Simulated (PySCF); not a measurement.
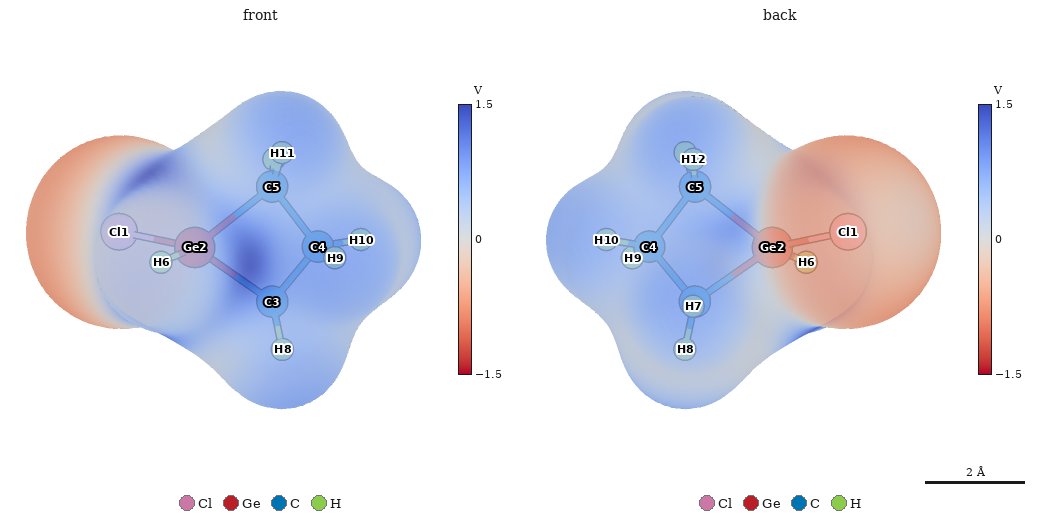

C$_{3}$H$_{7}$ClGe (SMILES [Cl][GeH]1[CH2]C[CH2]1). The electrostatic potential painted on the density surface at 0.002 e/bohr³, seen from the front and from behind; red is negative and blue positive.

Geometry: GFN2-xTB.

Theory: wB97X-D/def2-SVPD, SCF density, gas phase in PySCF 2.14.0.

The calculation's input:

```
{"job": {"kind": "uv", "xc": "wB97X-D", "basis": "def2-SVPD", "nstates": 8, "ntriplets": 3}, "charge": 0, "multiplicity": 1}
Cl    -0.782326     2.169652    -2.179881
Ge    -0.620654     1.208113    -0.295696
C     -0.920158    -0.777797    -0.222001
C      0.413764    -0.927076     0.532301
C      1.145953     0.384103     0.191510
H     -1.331853     2.113621     0.721465
H     -0.862721    -1.212021    -1.219912
H     -1.775592    -1.212147     0.289006
H      0.227412    -0.976558     1.604815
H      0.971861    -1.818321     0.245866
H      1.760427     0.776789     0.997679
H      1.775085     0.270957    -0.691179
```

Run with:

```sh
OMP_NUM_THREADS=1 python probes_run.py task.json out
```

Describe the electrostatic potential map.

The most negative region (about −0.7 V) lies over Cl1, the most positive (about +1.3 V) over Ge2.

Run time: the TDDFT wB97X-D/def2-SVPD run behind this (12 atoms in its input) took 54 s on one thread of Arm Neoverse N1, with a peak memory of 0.79 GiB. The host was shared with other jobs, which can slow a run.
